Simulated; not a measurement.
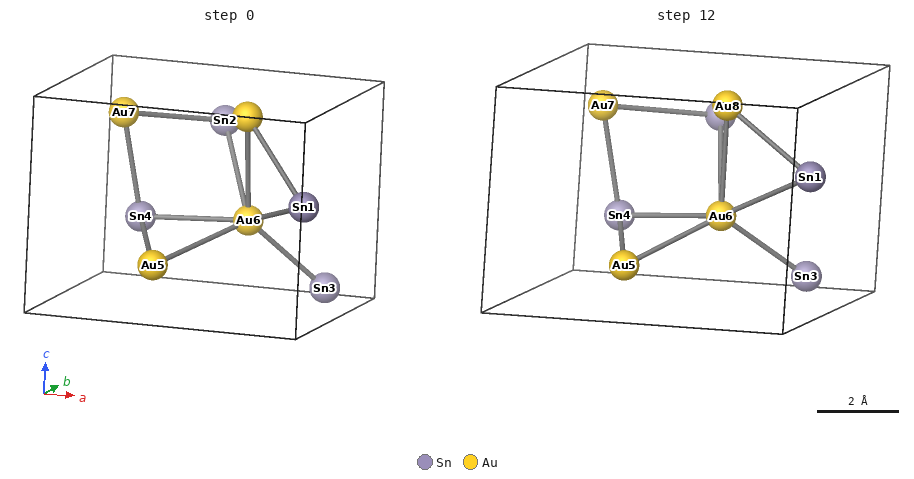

The structure of an amorphous cell of composition SnAu (coarse preliminary run) before (left) and after (right) a relaxation, at one scale.

Style: ball-and-stick. Shown: the cell of the calculation, slightly off an axis.

Case: atoms packed at random at 1.00 times the crystal's volume, relaxed further on a centred mesh.

These are results of DFT PBEsol, scalar-relativistic, plane waves, PAW, not measurements. Settings: plane-wave cutoff 420 eV; k-point mesh 3 × 4 × 4; occupations gaussian; smearing width 0.1 eV; no spin polarisation; cell and atoms relaxed; force threshold 0.04 eV/Å; at most 25 steps.

Q: Summarise the run.

A: The atom that moves furthest relative to the cell is Sn1 (0.63 Å along [1 2 3]). Largest moves by element: Sn 0.63 Å, Au 0.59 Å. Cell: a 6.936 → 7.590 Å (+9.4 %), b 4.875 → 4.556 Å (−6.5 %), c 5.410 → 5.645 Å (+4.4 %), α 83.5° → 80.3°, β 91.2° → 89.2°, γ 80.6° → 70.3°. Volume +1.0 %. Among the contacts that change: Sn1–Au7 3.670 → 2.859 Å, Sn1–Sn3 3.096 → 3.547 Å, Au5–Au6 3.043 → 2.816 Å, Sn4–Au5 2.934 → 2.725 Å. Bond angles that change, for instance: Sn4–Sn1–Au6 136.4° → 98.4°, Sn4–Sn3–Au8 112.5° → 147.0°, Au7–Sn3–Au8 132.0° → 102.1°. After 9 accepted moves (12 points after the start) the energy has fallen by 37.2 meV per atom. Largest force component: 0.17 eV/Å at the start, 0.03 eV/Å at the end. The pressure goes from 0.32 to 0.03 GPa. The line search rejected the trial steps at points 3, 8 of the run. At 1 point the geometry stayed and the basis and grid were re-selected for the new cell (energy shift of 1.2 meV per atom at most each time).

Limits of the set-up: the periodic images lie only 4.9 Å apart, so the values are limited by the cell's size.

The PBEsol cell relaxation behind this (8 atoms in its input) took 8.1 min of wall time on 2 threads of Intel Xeon at 2.5 GHz (Skylake/Cascade Lake), with a peak memory of 0.68 GiB. Launch command: `dft run input.yaml --threads 2 --pin off --max-ram 5120MiB --backend cpu --events-out ev --progress --plain --runs-dir out`. The host was shared, so the time is rough. The program was a development build.
